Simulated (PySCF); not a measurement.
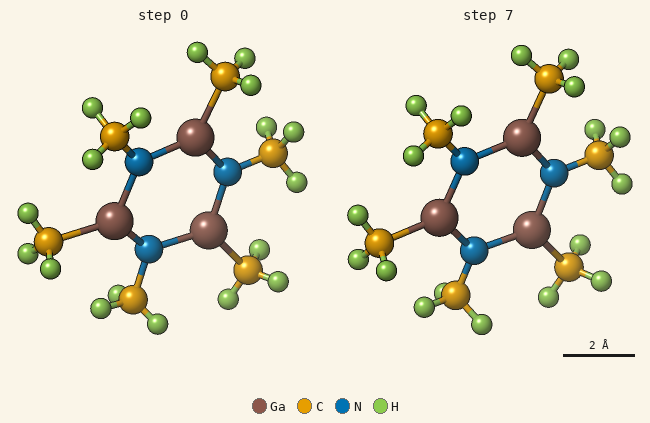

The structure of C6H18Ga3N3 before (left) and after (right) a relaxation, at one scale.

The picture is a ball-and-stick view, seen at a tilt.

The start comes from GFN2-xTB. Its atoms were then displaced at random by about 0.03 Å.

All numbers below come from PBE0-D3(BJ)/def2-SVP geometry optimisation, gas phase (PySCF 2.14.0, density-fitted response routines). 

Q: Summarise the run.

A: After 7 geometry steps the energy has fallen by 127.7 kJ/mol. An H atom moves most after the best rigid fit: 0.32 Å. Largest moves by element: H 0.32 Å, C 0.19 Å, N 0.10 Å, Ga 0.10 Å. Near-neighbour distances that change, for instance: C–H 0.977 → 1.105 Å, C–Ga 2.055 → 1.966 Å, C–N 1.544 → 1.455 Å, C–H 1.027 → 1.102 Å. Bond angles that change, for instance: N–C–H 103.8° → 112.9°, H–C–H 114.6° → 106.1°, C–Ga–N 126.3° → 121.0°.

Time and hardware: the PBE0-D3(BJ)/def2-SVP geometry optimisation behind this (30 atoms in its input) took 12 min (wall time) on 2 threads of Intel Xeon Platinum 8175M, with a peak memory of 3.6 GiB. The host was shared with other jobs.
